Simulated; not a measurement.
# CH5NSZn: molecular dynamics (part 2 of 2)

The same run, continued: CH5NSZn, SMILES C[S][Zn][NH2]; RKS PBE-d3bjatm/def2-SVP. The geometry comes from this level: PBE0-D4/def2-TZVP.

## Trajectory as extended XYZ, continued
```
9
Properties=species:S:1:pos:R:3:forces:R:3 step=13 time_fs=6.5 energy=-61836.48691 temperature=629.4
C     0.5386    1.6522   -1.1160   -0.5722   0.8161  -0.0653
S     1.4286    0.0531   -0.9672    0.3731   0.4117  -0.3215
Zn    0.1632   -1.0154    0.4218   -1.2965  -0.9905   1.4674
N    -1.0543   -1.8801    1.6929    2.1904   2.3957   0.3482
H     1.0006    2.4524   -1.7473    0.7436  -0.6221   0.1633
H     0.3281    2.1552   -0.1494    0.0903  -0.2025   0.0891
H    -0.4197    1.5411   -1.6394   -0.5000  -0.3560   0.0167
H    -0.6846   -2.0620    2.6678   -0.3871  -0.0091  -1.3079
H    -1.5394   -2.6652    1.3307   -0.6417  -1.4433  -0.3900
9
Properties=species:S:1:pos:R:3:forces:R:3 step=14 time_fs=7.0 energy=-61836.45815 temperature=618.7
C     0.5361    1.6580   -1.1114    0.0885   0.4695  -0.2764
S     1.4300    0.0531   -0.9709    0.3152   0.4639  -0.3056
Zn    0.1647   -1.0157    0.4214   -1.3182  -1.0175   1.5028
N    -1.0568   -1.8814    1.6998    2.2337   2.5373   0.2385
H     1.0004    2.4602   -1.7314    0.8118  -0.5437   0.0832
H     0.3323    2.1423   -0.1567   -0.0567   0.0728   0.6646
H    -0.4016    1.5474   -1.6353   -1.0450  -0.4288  -0.2631
H    -0.6916   -2.0751    2.6682   -0.2742   0.0276  -1.1212
H    -1.5432   -2.6642    1.3442   -0.7551  -1.5811  -0.5229
9
Properties=species:S:1:pos:R:3:forces:R:3 step=15 time_fs=7.5 energy=-61836.42115 temperature=597.7
C     0.5337    1.6639   -1.1067    0.7433   0.0917  -0.5607
S     1.4314    0.0531   -0.9745    0.2548   0.5080  -0.2845
Zn    0.1662   -1.0164    0.4212   -1.3311  -1.0377   1.5288
N    -1.0586   -1.8822    1.7066    2.1112   2.5148  -0.0717
H     1.0037    2.4668   -1.7147    0.8547  -0.4661   0.0112
H     0.3357    2.1282   -0.1633   -0.2126   0.3728   1.3060
H    -0.3859    1.5528   -1.6312   -1.5497  -0.4876  -0.5468
H    -0.6999   -2.0877    2.6654   -0.1134   0.0344  -0.8079
H    -1.5495   -2.6651    1.3560   -0.7572  -1.5303  -0.5744
9
Properties=species:S:1:pos:R:3:forces:R:3 step=16 time_fs=8.0 energy=-61836.38251 temperature=549.2
C     0.5314    1.6695   -1.1025    1.3513  -0.2139  -0.8455
S     1.4330    0.0532   -0.9782    0.1949   0.5417  -0.2588
Zn    0.1678   -1.0173    0.4209   -1.3374  -1.0556   1.5479
N    -1.0596   -1.8824    1.7133    1.8352   2.3366  -0.5452
H     1.0112    2.4728   -1.6994    0.8438  -0.4309  -0.0184
H     0.3376    2.1147   -0.1670   -0.3506   0.6330   1.8785
H    -0.3733    1.5565   -1.6280   -1.9736  -0.5259  -0.8071
H    -0.7086   -2.1004    2.6603    0.0866   0.0156  -0.3964
H    -1.5579   -2.6689    1.3673   -0.6501  -1.3005  -0.5550
9
Properties=species:S:1:pos:R:3:forces:R:3 step=17 time_fs=8.5 energy=-61836.35593 temperature=502.7
C     0.5294    1.6749   -1.0985    1.7417  -0.4632  -1.0617
S     1.4346    0.0532   -0.9817    0.1403   0.5691  -0.2322
Zn    0.1694   -1.0182    0.4205   -1.3370  -1.0744   1.5639
N    -1.0598   -1.8825    1.7196    1.4412   1.9851  -1.0630
H     1.0196    2.4771   -1.6854    0.8177  -0.3920  -0.0392
H     0.3385    2.1024   -0.1655   -0.4512   0.8065   2.2682
H    -0.3656    1.5574   -1.6262   -2.2073  -0.5292  -0.9641
H    -0.7172   -2.1144    2.6560    0.2800  -0.0091  -0.0092
H    -1.5681   -2.6763    1.3770   -0.4254  -0.8928  -0.4628
9
Properties=species:S:1:pos:R:3:forces:R:3 step=18 time_fs=9.0 energy=-61836.34839 temperature=545.0
C     0.5280    1.6808   -1.0941    1.8231  -0.6802  -1.2038
S     1.4362    0.0532   -0.9852    0.0897   0.5947  -0.2071
Zn    0.1708   -1.0192    0.4199   -1.3303  -1.0905   1.5785
N    -1.0599   -1.8823    1.7257    0.9983   1.5620  -1.5773
H     1.0283    2.4804   -1.6717    0.7946  -0.3304  -0.0652
H     0.3386    2.0907   -0.1579   -0.5087   0.8833   2.4372
H    -0.3635    1.5568   -1.6263   -2.1820  -0.4879  -0.9688
H    -0.7256   -2.1297    2.6523    0.4578  -0.0435   0.3404
H    -1.5787   -2.6854    1.3834   -0.1426  -0.4074  -0.3340
9
Properties=species:S:1:pos:R:3:forces:R:3 step=19 time_fs=9.5 energy=-61836.35778 temperature=595.9
C     0.5272    1.6873   -1.0894    1.6554  -0.8307  -1.2208
S     1.4381    0.0533   -0.9889    0.0383   0.6210  -0.1834
Zn    0.1721   -1.0202    0.4191   -1.3201  -1.1037   1.5888
N    -1.0602   -1.8818    1.7317    0.6113   1.1713  -1.9794
H     1.0377    2.4844   -1.6573    0.7644  -0.2699  -0.0837
H     0.3373    2.0797   -0.1443   -0.5161   0.8568   2.3539
H    -0.3661    1.5564   -1.6279   -1.9503  -0.4102  -0.8510
H    -0.7319   -2.1453    2.6501    0.5930  -0.0727   0.5881
H    -1.5891   -2.6941    1.3882    0.1242   0.0381  -0.2126
9
Properties=species:S:1:pos:R:3:forces:R:3 step=20 time_fs=10.0 energy=-61836.38771 temperature=647.9
C     0.5269    1.6938   -1.0848    1.2422  -0.9283  -1.0617
S     1.4403    0.0536   -0.9927   -0.0160   0.6423  -0.1567
Zn    0.1737   -1.0214    0.4184   -1.3046  -1.1127   1.5924
N    -1.0607   -1.8812    1.7370    0.3622   0.8163  -2.1078
H     1.0487    2.4875   -1.6418    0.7345  -0.1937  -0.1112
H     0.3345    2.0704   -0.1248   -0.4684   0.7282   1.9895
H    -0.3736    1.5562   -1.6317   -1.5275  -0.2951  -0.6197
H    -0.7368   -2.1614    2.6523    0.6377  -0.0475   0.5957
H    -1.5992   -2.7008    1.3924    0.3399   0.3905  -0.1206
9
Properties=species:S:1:pos:R:3:forces:R:3 step=21 time_fs=10.5 energy=-61836.42339 temperature=695.6
C     0.5273    1.6997   -1.0808    0.6416  -0.9966  -0.7716
S     1.4426    0.0537   -0.9968   -0.0665   0.6533  -0.1248
Zn    0.1756   -1.0230    0.4178   -1.2854  -1.1185   1.5926
N    -1.0611   -1.8802    1.7418    0.2107   0.5202  -2.0821
H     1.0627    2.4890   -1.6260    0.6882  -0.1157  -0.1419
H     0.3300    2.0627   -0.1013   -0.3752   0.5374   1.4087
H    -0.3855    1.5536   -1.6374   -0.9512  -0.1392  -0.3037
H    -0.7427   -2.1777    2.6567    0.6458   0.0150   0.4953
H    -1.6079   -2.7052    1.3967    0.4920   0.6441  -0.0725
9
Properties=species:S:1:pos:R:3:forces:R:3 step=22 time_fs=11.0 energy=-61836.44157 temperature=730.2
C     0.5284    1.7050   -1.0775    0.0042  -1.0436  -0.3821
S     1.4452    0.0536   -1.0009   -0.1120   0.6595  -0.0912
Zn    0.1777   -1.0245    0.4172   -1.2608  -1.1223   1.5910
N    -1.0611   -1.8794    1.7464    0.1119   0.2288  -1.9478
H     1.0785    2.4903   -1.6099    0.6268  -0.0516  -0.1655
H     0.3240    2.0558   -0.0747   -0.2565   0.3266   0.7065
H    -0.3987    1.5487   -1.6451   -0.3534   0.0346   0.0251
H    -0.7479   -2.1950    2.6629    0.6238   0.1117   0.3029
H    -1.6140   -2.7096    1.4004    0.6160   0.8562  -0.0389
9
Properties=species:S:1:pos:R:3:forces:R:3 step=23 time_fs=11.5 energy=-61836.42946 temperature=707.5
C     0.5296    1.7099   -1.0743   -0.6106  -1.1094  -0.0072
S     1.4477    0.0535   -1.0048   -0.1536   0.6613  -0.0587
Zn    0.1796   -1.0261    0.4168   -1.2301  -1.1227   1.5879
N    -1.0605   -1.8782    1.7512    0.0689  -0.0703  -1.6949
H     1.0947    2.4914   -1.5934    0.5623   0.0044  -0.1869
H     0.3187    2.0492   -0.0469   -0.1427   0.1424   0.0155
H    -0.4128    1.5431   -1.6547    0.2267   0.2142   0.3549
H    -0.7517   -2.2135    2.6716    0.5648   0.2499  -0.0002
H    -1.6172   -2.7135    1.4028    0.7143   1.0303  -0.0104
9
Properties=species:S:1:pos:R:3:forces:R:3 step=24 time_fs=12.0 energy=-61836.38640 temperature=692.5
C     0.5304    1.7144   -1.0712   -1.1291  -1.1659   0.3267
S     1.4502    0.0533   -1.0088   -0.1965   0.6630  -0.0236
Zn    0.1814   -1.0276    0.4165   -1.1950  -1.1188   1.5800
N    -1.0596   -1.8770    1.7558    0.0904  -0.3277  -1.3560
H     1.1110    2.4931   -1.5780    0.4687   0.0209  -0.1885
H     0.3140    2.0437   -0.0189   -0.0382  -0.0109  -0.6264
H    -0.4278    1.5361   -1.6643    0.7496   0.3923   0.6552
H    -0.7537   -2.2318    2.6816    0.4831   0.4157  -0.3642
H    -1.6193   -2.7146    1.4051    0.7670   1.1315  -0.0031
9
Properties=species:S:1:pos:R:3:forces:R:3 step=25 time_fs=12.5 energy=-61836.31760 temperature=655.3
C     0.5308    1.7185   -1.0680   -1.4918  -1.1872   0.6353
S     1.4530    0.0533   -1.0130   -0.2420   0.6630   0.0158
Zn    0.1831   -1.0293    0.4161   -1.1581  -1.1122   1.5662
N    -1.0584   -1.8761    1.7596    0.1511  -0.5289  -0.9949
H     1.1273    2.4959   -1.5630    0.3440  -0.0079  -0.1633
H     0.3093    2.0388    0.0093    0.0566  -0.1350  -1.2085
H    -0.4409    1.5289   -1.6726    1.1585   0.5514   0.8923
H    -0.7547   -2.2491    2.6919    0.3974   0.5862  -0.7294
H    -1.6213   -2.7133    1.4074    0.7843   1.1706  -0.0135
9
Properties=species:S:1:pos:R:3:forces:R:3 step=26 time_fs=13.0 energy=-61836.23557 temperature=600.4
C     0.5311    1.7224   -1.0643   -1.7456  -1.2406   0.9064
S     1.4558    0.0533   -1.0172   -0.2909   0.6621   0.0555
Zn    0.1850   -1.0308    0.4157   -1.1239  -1.1069   1.5541
N    -1.0569   -1.8759    1.7633    0.2085  -0.6673  -0.7104
H     1.1425    2.4971   -1.5483    0.2413  -0.0133  -0.1472
H     0.3045    2.0331    0.0359    0.1377  -0.2143  -1.6779
H    -0.4512    1.5239   -1.6784    1.4543   0.6764   1.0626
H    -0.7561   -2.2650    2.7008    0.3370   0.7287  -1.0146
H    -1.6227   -2.7107    1.4086    0.7816   1.1751  -0.0286
9
Properties=species:S:1:pos:R:3:forces:R:3 step=27 time_fs=13.5 energy=-61836.15894 temperature=518.9
C     0.5314    1.7259   -1.0604   -1.9392  -1.3393   1.1251
S     1.4584    0.0530   -1.0214   -0.3382   0.6600   0.0936
Zn    0.1869   -1.0324    0.4156   -1.0921  -1.0983   1.5447
N    -1.0551   -1.8761    1.7672    0.2409  -0.7262  -0.5685
H     1.1554    2.4971   -1.5336    0.1795   0.0173  -0.1496
H     0.2988    2.0258    0.0586    0.2061  -0.2512  -2.0225
H    -0.4584    1.5210   -1.6825    1.6614   0.7693   1.1798
H    -0.7588   -2.2787    2.7066    0.3182   0.8146  -1.1642
H    -1.6234   -2.7062    1.4073    0.7633   1.1538  -0.0383
9
Properties=species:S:1:pos:R:3:forces:R:3 step=28 time_fs=14.0 energy=-61836.10348 temperature=467.2
C     0.5320    1.7292   -1.0563   -2.0690  -1.4631   1.2805
S     1.4609    0.0527   -1.0255   -0.3764   0.6542   0.1300
Zn    0.1888   -1.0342    0.4155   -1.0629  -1.0830   1.5359
N    -1.0530   -1.8766    1.7709    0.2492  -0.6695  -0.6051
H     1.1655    2.4979   -1.5190    0.1500   0.0607  -0.1618
H     0.2940    2.0169    0.0769    0.2526  -0.2549  -2.2553
H    -0.4610    1.5183   -1.6859    1.7861   0.8427   1.2599
H    -0.7633   -2.2889    2.7069    0.3578   0.8217  -1.1250
H    -1.6225   -2.6997    1.4041    0.7125   1.0910  -0.0591
9
Properties=species:S:1:pos:R:3:forces:R:3 step=29 time_fs=14.5 energy=-61836.07132 temperature=438.4
C     0.5325    1.7325   -1.0520   -2.1091  -1.5790   1.3958
S     1.4633    0.0525   -1.0294   -0.4122   0.6457   0.1661
Zn    0.1905   -1.0363    0.4154   -1.0362  -1.0658   1.5272
N    -1.0507   -1.8779    1.7742    0.2550  -0.5025  -0.7611
H     1.1744    2.4994   -1.5050    0.1182   0.0904  -0.1665
H     0.2901    2.0067    0.0917    0.2846  -0.2337  -2.4073
H    -0.4600    1.5161   -1.6864    1.8352   0.8989   1.2928
H    -0.7687   -2.2959    2.7032    0.4398   0.7656  -0.9417
H    -1.6205   -2.6923    1.4012    0.6247   0.9805  -0.1053
9
Properties=species:S:1:pos:R:3:forces:R:3 step=30 time_fs=15.0 energy=-61836.06579 temperature=486.3
C     0.5321    1.7353   -1.0471   -2.0381  -1.6574   1.4305
S     1.4658    0.0523   -1.0336   -0.4504   0.6303   0.2055
Zn    0.1919   -1.0384    0.4153   -1.0085  -1.0472   1.5157
N    -1.0483   -1.8800    1.7772    0.3100  -0.2274  -0.9372
H     1.1826    2.5016   -1.4918    0.0583   0.0820  -0.1452
H     0.2863    1.9938    0.1017    0.3023  -0.1833  -2.4581
H    -0.4562    1.5150   -1.6838    1.8155   0.9324   1.2783
H    -0.7728   -2.3015    2.6980    0.5327   0.6789  -0.6995
H    -1.6167   -2.6833    1.3992    0.4782   0.7916  -0.1900
```

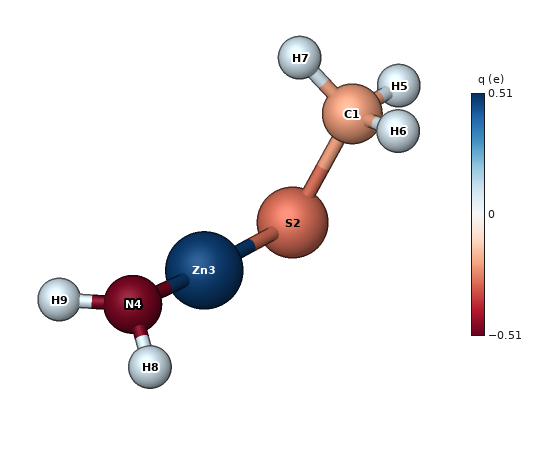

Mulliken charges, as the colour of each atom (ball-and-stick view, seen at a tilt; atoms are numbered from 1 in the order of the input). By element: C −0.21, S −0.28, Zn +0.48, N −0.48 and H +0.09 to +0.10 e.

This output came from the following input.

## The input
```yaml
crystal:
  periodic: [false, false, false]
  atoms:
    - {symbol: C, position_ang: [0.525185, 1.621827, -1.162641]}
    - {symbol: S, position_ang: [1.429077, 0.055485, -0.922587]}
    - {symbol: Zn, position_ang: [0.147863, -1.021193, 0.432519]}
    - {symbol: N, position_ang: [-1.001908, -1.840823, 1.573421]}
    - {symbol: H, position_ang: [1.125756, 2.222220, -1.846171]}
    - {symbol: H, position_ang: [0.413094, 2.170803, -0.228880]}
    - {symbol: H, position_ang: [-0.452154, 1.458868, -1.614340]}
    - {symbol: H, position_ang: [-0.695134, -2.005852, 2.521070]}
    - {symbol: H, position_ang: [-1.491789, -2.661334, 1.247619]}
basis:
  gaussian: {orbitals: def2-SVP}
hamiltonian: {xc: {name: PBE}, dispersion: d3bjatm}
md: {timestep: 0.5 fs, n_steps: 30, ensemble: nvt_langevin, temperature: 1000, initial_velocities: maxwell_boltzmann, friction: 0.01, seed: 247}
```

Command:
```bash
dft run in.yaml --threads 4 --pin off --events-out ev --progress --plain --max-ram 10444MiB
```

## Summary

```json
{"quantity": "outcome", "value": "finished"}
{"quantity": "mean temperature over the second half", "value": "589 K"}
{"quantity": "trajectory", "value": "30 steps, 15 fs"}
{"quantity": "ensemble", "value": "nvt_langevin"}
{"quantity": "temperature in the input", "value": "1000 K"}
{"quantity": "time step", "value": "0.5 fs"}
{"quantity": "potential energy (last step)", "value": "−61836.0658 eV"}
{"quantity": "mean-field energy (last step)", "value": "−61835.8968 eV"}
{"quantity": "dispersion energy (last step)", "value": "−0.1690 eV"}
{"quantity": "SCF solution under orbital rotations (last step)", "value": "stable"}
{"quantity": "largest force (length of the vector) (last step)", "value": "2.991 eV/Å"}
{"quantity": "dipole moment (last step)", "value": "0.74 D"}
{"quantity": "hardware", "value": "4 threads of Arm Neoverse N1, 15 GiB of memory available, shared host"}
{"quantity": "wall time", "value": "49 s (CPU time 3 min)"}
{"quantity": "peak memory", "value": "0.44 GiB"}
```

## Notes

So short a trajectory is not equilibrated. The logged temperature at the start can lie below the typed one, since it is counted over all degrees of freedom. The mean temperature stays far from the 1000 K of the thermostat over the second half: the run isn't equilibrated.
